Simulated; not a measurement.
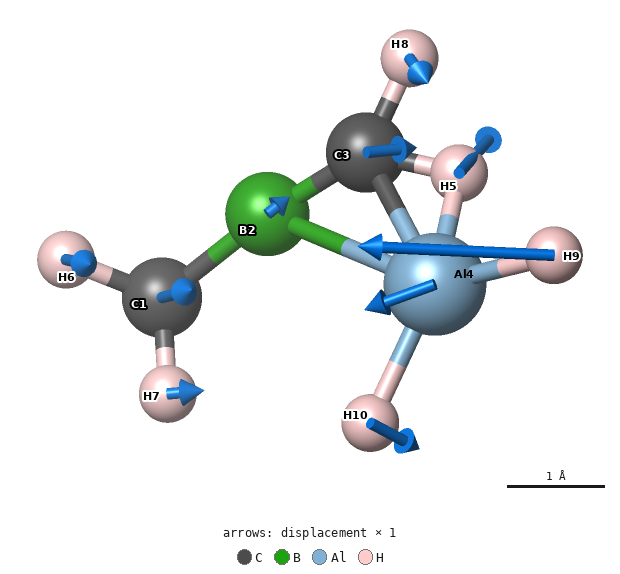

This is a relaxation of C₂H₆AlB. The starting structure is drawn; blue arrows show the displacements, at their true length. The two geometries are superimposed by the best rigid fit.

The picture is a ball-and-stick view, seen at a tilt.



Theory: RKS PBE-D4/def2-SVP.

The input:
```yaml
crystal:
  periodic: [false, false, false]
  atoms:
    - {symbol: C, position_ang: [-0.488939, 0.064423, -1.734701]}
    - {symbol: B, position_ang: [0.448732, -0.247634, -0.571057]}
    - {symbol: C, position_ang: [1.165710, -0.463761, 0.573561]}
    - {symbol: Al, position_ang: [-0.014093, 0.175331, 1.943393]}
    - {symbol: H, position_ang: [0.997570, -0.731221, 1.585388]}
    - {symbol: H, position_ang: [-0.048306, 0.780482, -2.432380]}
    - {symbol: H, position_ang: [-1.406685, 0.510004, -1.336243]}
    - {symbol: H, position_ang: [2.126500, -0.862702, 0.858892]}
    - {symbol: H, position_ang: [0.416410, 0.117459, 3.468754]}
    - {symbol: H, position_ang: [-1.430013, 0.762871, 1.515259]}
basis:
  gaussian: {orbitals: def2-SVP}
hamiltonian: {xc: pbe, dispersion: d4}
relax: {f_tol: 0.03, max_steps: 250}
```

Launched with:
```bash
dft run in.yaml --threads 2 --pin off --events-out ev --progress --plain --max-ram 4352MiB
```

Question: Atoms of which element are displaced furthest, and by how much?

Answer: Hydrogen: up to 2.07 Å, against 0.95 Å for carbon.

Question: Describe the change and its energy.

Answer: H9 moves most after the best rigid fit: 2.07 Å. Largest moves by element: H 2.07 Å, C 0.95 Å, Al 0.81 Å, B 0.31 Å. Near-neighbour distances that change, for instance: Al4–H5 1.405 → 3.098 Å, C1–Al4 3.710 → 2.232 Å, B2–Al4 2.591 → 2.182 Å, C3–Al4 1.918 → 2.233 Å. Bonds break, among them: Al4–H5 (1.40 → 3.10 Å). Among the angles between lasting bonds that change: Al4–C3–H5 45.9° → 133.5°, H5–C3–H8 78.2° → 112.9°, B2–C3–Al4 102.9° → 68.9°. Over 25 accepted moves (26 points after the start) the energy falls by 110.8 kcal/mol. The largest force component goes from 7 to 0.03 eV/Å. The line search rejected the trial step at point 12 of the run, counted from 0.

Time and hardware: the run behind this (10 atoms in its input) took 44 s on 2 threads of Arm Neoverse V1. The host was shared, so the time is rough. The program was a development build.
